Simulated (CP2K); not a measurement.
# C2H5ClFGa (SMILES C[CH2][Ga]([F])[Cl]), step by step

Aim: a geometry optimisation (GFN2-xTB), then the harmonic vibrations of C2H5ClFGa. 

The results are computed with CP2K 2026.2.

## (1) The molecule

C2H5ClFGa has 10 atoms, charge 0, and is taken as a singlet. As SMILES, `C[CH2][Ga]([F])[Cl]`. All atoms were displaced at random from a relaxed shape. The run starts from this shape.

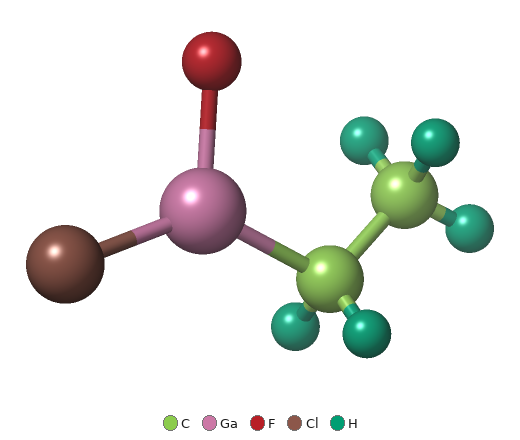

Viewed from a chosen angle; carbon green, gallium pink, fluorine red, chlorine brown, hydrogen teal.

## (2) A geometry optimisation at GFN2-xTB (run 1)

File molecule.xyz:

```xyz
10

C      0.253676    -1.116337     0.688684
C      0.495872     0.355359     0.476515
Ga    -0.524965     1.069982    -1.120948
F     -1.461099    -0.274030    -1.972456
Cl    -0.816213     2.903890    -2.023574
H     -0.806309    -1.370112     0.846936
H      0.763194    -1.495987     1.503704
H      0.571425    -1.664691    -0.218413
H      1.479926     0.622069     0.395989
H      0.086461     0.883620     1.391920
```

File mol.inp:

```
&GLOBAL
 PROJECT_NAME mol
 RUN_TYPE GEO_OPT
 PRINT_LEVEL LOW
&END GLOBAL

&FORCE_EVAL
 METHOD Quickstep
 &DFT
  &QS
   METHOD XTB
   EPS_DEFAULT 1.0E-10
   &XTB
    GFN_TYPE TBLITE
    &TBLITE
     METHOD GFN2
    &END TBLITE
    CHECK_ATOMIC_CHARGES F
   &END XTB
  &END QS
  ! isolated system
  &POISSON
   PERIODIC NONE
   POISSON_SOLVER ANALYTIC
  &END POISSON
  &SCF
   SCF_GUESS ATOMIC
   EPS_SCF 1.0E-07
   MAX_SCF 150
   ADDED_MOS 2
   &DIAGONALIZATION
    ALGORITHM STANDARD
   &END DIAGONALIZATION
   &MIXING
    METHOD DIRECT_P_MIXING
    ALPHA 0.4
   &END MIXING
  &END SCF
  &PRINT
   &MOMENTS
    PERIODIC F
    REFERENCE COM
    MAX_MOMENT 1
   &END MOMENTS
   &MULLIKEN OFF
   &END MULLIKEN
   &HIRSHFELD OFF
   &END HIRSHFELD
  &END PRINT
 &END DFT
 ! atoms, cell and kinds
 &SUBSYS
  ! box in angstrom
  &CELL
   ABC 18.9 20.6 19.5
   PERIODIC NONE
  &END CELL
  &TOPOLOGY
   COORD_FILE_NAME molecule.xyz
   COORD_FILE_FORMAT XYZ
   &CENTER_COORDINATES
   &END CENTER_COORDINATES
  &END TOPOLOGY
 &END SUBSYS
&END FORCE_EVAL

! ionic moves
&MOTION
 &GEO_OPT
  OPTIMIZER BFGS
  MAX_ITER 100
  MAX_FORCE 1.0E-04
  RMS_FORCE 6.7E-05
 &END GEO_OPT
 &PRINT
  &TRAJECTORY
   &EACH
    GEO_OPT 1
   &END EACH
  &END TRAJECTORY
  &FORCES ON
   &EACH
    GEO_OPT 1
   &END EACH
  &END FORCES
  &RESTART OFF
  &END RESTART
  &RESTART_HISTORY OFF
  &END RESTART_HISTORY
 &END PRINT
&END MOTION
```

On the command line:

```bash
$ OMP_NUM_THREADS=1 cp2k.psmp -i mol.inp -o mol.out
```

The log of the run:

```text
CP2K| version string:                                       CP2K version 2026.2
[...]
 GLOBAL| Method name                                                        CP2K
[...]
 GLOBAL| Run type                                                        GEO_OPT
[...]
                             - Atoms:                                         10
[...]
                             - Spherical basis functions:                     35
[...]
 Number of electrons:                                                         30
[...]
  *** SCF run converged in    20 steps ***
[...]
 ENERGY| Total FORCE_EVAL ( QS ) energy [hartree]            -17.424676008150431
[...]
 OPT| Step number                                                              0
[...]
 OPT| Total energy [hartree]                                      -17.4246760082
[...]
 OPT| Step number                                                             11
[...]
 OPT| Total energy [hartree]                                      -17.4336142989
[...]
 OPT| Step number                                                             12
[...]
 OPT| Total energy [hartree]                                      -17.4336145023
[...]
 ***                    GEOMETRY OPTIMIZATION COMPLETED                      ***
[...]
  *** SCF run converged in     1 steps ***
[...]
  Fermi energy:                                                -0.31601834553498
[...]
 TB_DIPOLE| Moment [Debye]          2.26415301      -0.37430272       3.30052010
 TB_DIPOLE| Derivative [a.u.]       0.00000000       0.00000000       0.00000000
 ENERGY| Total FORCE_EVAL ( QS ) energy [hartree]            -17.433614502340500
[...]
```

Wall time 1.5 s (1 thread of Intel Xeon Platinum 8488C (Sapphire Rapids), shared host); peak memory 0.19 GiB.

Step by step:

| step | energy from the first frame kept (eV) | largest force (eV/Å) |
| --- | --- | --- |
| 1 | 0.0000 | 0.6675 |
| 2 | -0.0319 | 0.3583 |
| 3 | -0.0373 | 0.2353 |
| 4 | -0.0398 | 0.1014 |
| 5 | -0.0406 | 0.0507 |
| 6 | -0.0408 | 0.0210 |
| 7 | -0.0409 | 0.0168 |
| 8 | -0.0410 | 0.0174 |
| 9 | -0.0410 | 0.0166 |
| 10 | -0.0410 | 0.0107 |
| 11 | -0.0410 | 0.0054 |
| 12 | -0.0410 | 0.0058 |
| 13 | -0.0410 | 0.0058 |

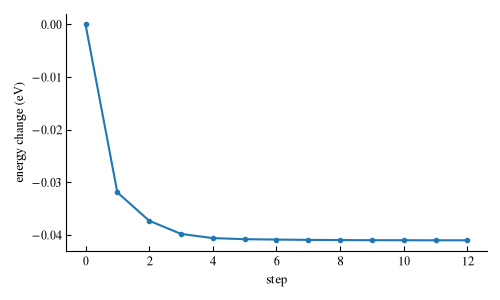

Energy along the run.

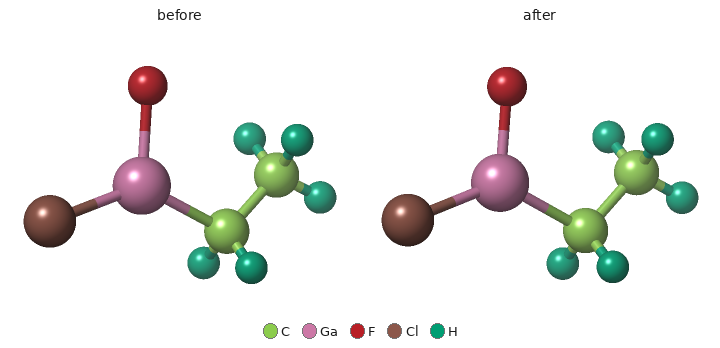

Before and after, at one scale.

After the run. Bond lengths: C1–C2 1.520 Å, C2–Ga3 2.069 Å, Ga3–F4 1.776 Å, Ga3–Cl5 2.101 Å, C1–H6 1.090 Å, C1–H7 1.090 Å, C1–H8 1.090 Å, C2–H9 1.093 Å, C2–H10 1.093 Å. Some angles: C1–C2–Ga3 110.0°, C2–Ga3–F4 111.8°, C2–Ga3–Cl5 135.6°, F4–Ga3–Cl5 112.6°, C1–C2–H9 111.8°, C1–C2–H10 111.9°, Ga3–C2–H9 107.4°, Ga3–C2–H10 107.6°, C2–C1–H6 110.8°, C2–C1–H7 110.1°.

## (3) The harmonic vibrations at GFN2-xTB (run 2)

File molecule.xyz:

```xyz
10

C      9.683074     8.539767    10.685893
C      9.898871    10.037178    10.534521
Ga     8.870131    10.738006     8.881300
F      8.001134     9.435162     8.042705
Cl     8.614477    12.605734     7.954225
H      8.626533     8.313376    10.828054
H     10.237484     8.165905    11.546564
H     10.021728     8.008154     9.796761
H     10.954296    10.283733    10.391641
H      9.540120    10.590761    11.406039
```

File gas.inp:

```
&GLOBAL
   PROJECT_NAME gas
   RUN_TYPE VIBRATIONAL_ANALYSIS
   PRINT_LEVEL LOW
&END

&FORCE_EVAL
   METHOD Quickstep
   &DFT
      &QS
         METHOD XTB
         EPS_DEFAULT 1.0E-10
         &XTB
            GFN_TYPE TBLITE
            &TBLITE
               METHOD GFN2
            &END
            CHECK_ATOMIC_CHARGES F
         &END
      &END
      &POISSON
         PERIODIC NONE
         POISSON_SOLVER ANALYTIC
      &END
      ! SCF settings
      &SCF
         SCF_GUESS ATOMIC
         EPS_SCF 1.0E-08
         MAX_SCF 150
         ADDED_MOS 2
         &DIAGONALIZATION
            ALGORITHM STANDARD
         &END
         &MIXING
            METHOD DIRECT_P_MIXING
            ALPHA 0.4
         &END
      &END
      &PRINT
         &MOMENTS
            PERIODIC F
            REFERENCE COM
            MAX_MOMENT 1
         &END
         &MULLIKEN OFF
         &END
         &HIRSHFELD OFF
         &END
      &END
   &END
   &SUBSYS
      &CELL
         ABC 19 20.6 19.6
         PERIODIC NONE
      &END
      &TOPOLOGY
         COORD_FILE_NAME molecule.xyz
         COORD_FILE_FORMAT XYZ
         &CENTER_COORDINATES
         &END
      &END
   &END
&END

! normal modes by finite differences
&VIBRATIONAL_ANALYSIS
   DX 0.01
   INTENSITIES T
   NPROC_REP 1
   ! extra output
   &PRINT
      &PROGRAM_RUN_INFO ON
      &END
   &END
&END
```

On the command line:

```bash
$ OMP_NUM_THREADS=1 cp2k.psmp -i gas.inp > gas.out 2>&1
```

The log of the run:

```text
CP2K| version string:                                       CP2K version 2026.2
[...]
 GLOBAL| Method name                                                        CP2K
[...]
 GLOBAL| Run type                                           VIBRATIONAL_ANALYSIS
[...]
                             - Atoms:                                         10
[...]
                             - Spherical basis functions:                     35
[...]
  Dipole moment [Debye]
    X=    0.00084310 Y=   -0.00054616 Z=   -0.00215244     Total=     0.00237531
 VIB|
[...]
 VIB|Frequency (cm^-1)  3.3792680536E+01    7.2935282433E+01    1.0640274512E+02
 VIB|IR int (KM/Mole)   3.5219113214E-03    1.1116244727E-01    2.6095954279E-01
[...]
 VIB|Frequency (cm^-1)  1.4753482396E+03    2.9249340040E+03    2.9328311361E+03
 VIB|IR int (KM/Mole)   8.3240389881E-01    7.5978035582E+00    1.1904879542E+01
[...]
 VIB|Frequency (cm^-1)  3.0046184016E+03    3.0076730611E+03    3.0127034998E+03
 VIB|IR int (KM/Mole)   4.0270800918E+01    9.8283186379E+00    2.5123764170E+00
[...]
```

Run time: 3.3 s. Hardware: 1 thread of Intel Xeon Platinum 8488C (Sapphire Rapids), shared host; peak memory 0.19 GiB.

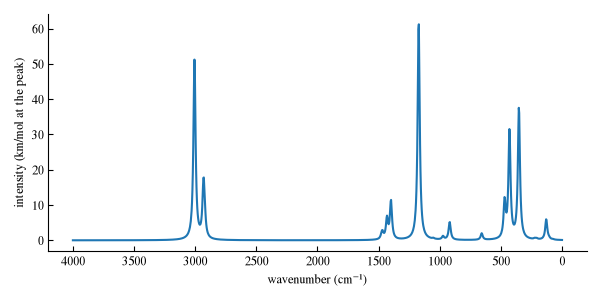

Harmonic infrared spectrum, unscaled, lines broadened by 10 cm⁻¹.

## (4) Outcome

| quantity | value |
| --- | --- |
| run 1, GFN2-xTB: total energy at the end | -17.43361 Eh |
| run 1, GFN2-xTB: dipole moment (from atomic charges alone) | 4.02 D |
| run 2, GFN2-xTB: lowest harmonic wavenumber | 34 cm⁻¹ |
| run 2, GFN2-xTB: highest harmonic wavenumber | 3013 cm⁻¹ |
| run 2, GFN2-xTB: zero-point energy | 171.4 kJ/mol |

**Reading.** The optimisation (run 1, GFN2-xTB) took 12 steps and changed the energy by -0.243 eV. All 24 modes are real, so the shape is a minimum at this level.
